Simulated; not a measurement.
**C7H14O2P2Pt (Pt(dmpm)(CO)2): density, localisation and related maps**

Input file:

```
crystal:
  periodic: [false, false, false]
  atoms:
    - {symbol: Pt, position_ang: [-1.644301, 0.016638, -1.161607]}
    - {symbol: P, position_ang: [-0.817914, 0.079099, 1.159779]}
    - {symbol: C, position_ang: [-0.574003, -1.499298, 2.092132]}
    - {symbol: C, position_ang: [-1.254243, 1.252891, 2.521921]}
    - {symbol: C, position_ang: [0.919422, 0.560386, 0.650837]}
    - {symbol: P, position_ang: [0.819526, 0.084404, -1.158157]}
    - {symbol: C, position_ang: [1.783618, -1.491389, -1.244778]}
    - {symbol: C, position_ang: [1.954486, 1.263645, -2.021161]}
    - {symbol: H, position_ang: [-1.560151, -1.858957, 2.446420]}
    - {symbol: H, position_ang: [-0.165987, -2.264283, 1.404008]}
    - {symbol: H, position_ang: [0.105446, -1.376565, 2.960939]}
    - {symbol: H, position_ang: [-1.322984, 2.275983, 2.104215]}
    - {symbol: H, position_ang: [-2.251187, 0.978839, 2.920319]}
    - {symbol: H, position_ang: [-0.513065, 1.232782, 3.347524]}
    - {symbol: H, position_ang: [1.755576, 0.124847, 1.240519]}
    - {symbol: H, position_ang: [0.987683, 1.667328, 0.701596]}
    - {symbol: H, position_ang: [1.273458, -2.259428, -0.632370]}
    - {symbol: H, position_ang: [2.829317, -1.367115, -0.894624]}
    - {symbol: H, position_ang: [1.788605, -1.847949, -2.293683]}
    - {symbol: H, position_ang: [1.997258, 0.993013, -3.094776]}
    - {symbol: H, position_ang: [2.980447, 1.244776, -1.598775]}
    - {symbol: H, position_ang: [1.535287, 2.285459, -1.943121]}
    - {symbol: C, position_ang: [-2.462431, 1.656203, -1.735815]}
    - {symbol: O, position_ang: [-2.970435, 2.643437, -2.092265]}
    - {symbol: C, position_ang: [-2.366212, -1.687561, -1.675417]}
    - {symbol: O, position_ang: [-2.827237, -2.707185, -2.003651]}
basis:
  gaussian: {orbitals: def2-TZVP, initial_orbitals: start.molden}
hamiltonian: {xc: pbe0, dispersion: d4}
scf: {omitted_lower_state_checks: [starts]}
output: {orbitals: {seedname: orbitals}}
```

Run with:

```sh
dft run in.yaml --threads 6 --pin off --events-out ev --progress --plain --max-ram 7833MiB
```

Geometry: PBE-D4/def2-SVP; core potentials replace the inner electrons of Pt.

These are results of RKS PBE0-D4/def2-TZVP, not measurements.

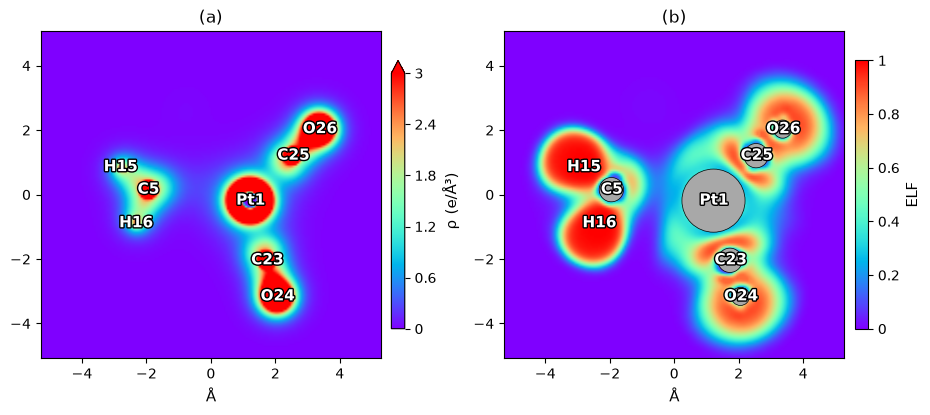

Figure 1. (a) electron density; (b) ELF on the plane of atoms H15, C5 and H16. Grey discs cover the atomic cores in the ELF map.

Describe what can be read from this map.

Atoms in the plane: Pt, C, H and O. C–O (1.17 Å): ρ is about 3.8 e/Å³ halfway; the ELF peaks at about 0.85 between the atoms; a short, multiple covalent bond. C–Pt (1.92 Å): the density is about 1.2 e/Å³ at the midpoint; the ELF peaks at about 0.85 in the valence shell of C, 0.6 Å from its nucleus, and drops to about 0.25 between the two atoms. C–H (1.11 Å): ρ at the midpoint is about 1.9 e/Å³; the ELF climbs to about 1 towards the hydrogen, as it does in any bond to H (a covalent bond by its length). The ELF also peaks beside O24 and O26, away from the bonds: lone-pair regions.

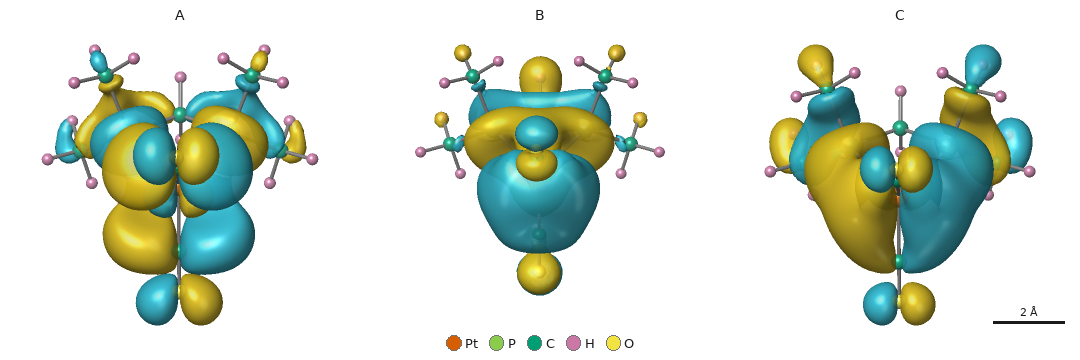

Figure 2. Three frontier orbitals at ±0.06 Å⁻³ᐟ² (yellow and cyan are the two phases), in no order.

Order the three orbitals by energy and name them.

B is the HOMO−1 (−5.97 eV). Its weight (Hirshfeld) is mainly on Pt1 (about 50 %), C25 (about 10 %), C23 (about 10 %), P2 (about 5 %) and P6 (about 5 %). C is the HOMO (−5.45 eV). By Hirshfeld shares it lies mainly on Pt1 (about 40 %), P2 (about 15 %) and P6 (about 15 %). A is the LUMO (−0.27 eV). Its weight (Hirshfeld) is mainly on Pt1 (about 20 %), C23 (about 20 %), C25 (about 20 %), O24 (about 10 %) and O26 (about 10 %).

What is the HOMO–LUMO gap?

5.18 eV between the orbital energies.

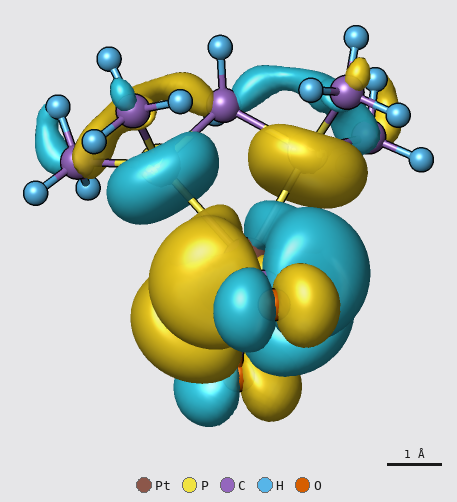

Figure 3. The LUMO at ±0.06 Å⁻³ᐟ² (yellow and cyan are the two phases), seen at a tilt.

Describe this orbital and give its energy.

By Hirshfeld shares it lies mainly on Pt1 (about 20 %), C23 (about 20 %), C25 (about 20 %), O24 (about 10 %) and O26 (about 10 %). Its energy is −0.27 eV.

The PBE0-D4/def2-TZVP single point behind this (26 atoms in its input) took 40 s (wall time) on 6 threads of Intel Xeon at 2.5 GHz. The host was shared, so the time is rough. The program was a development build.
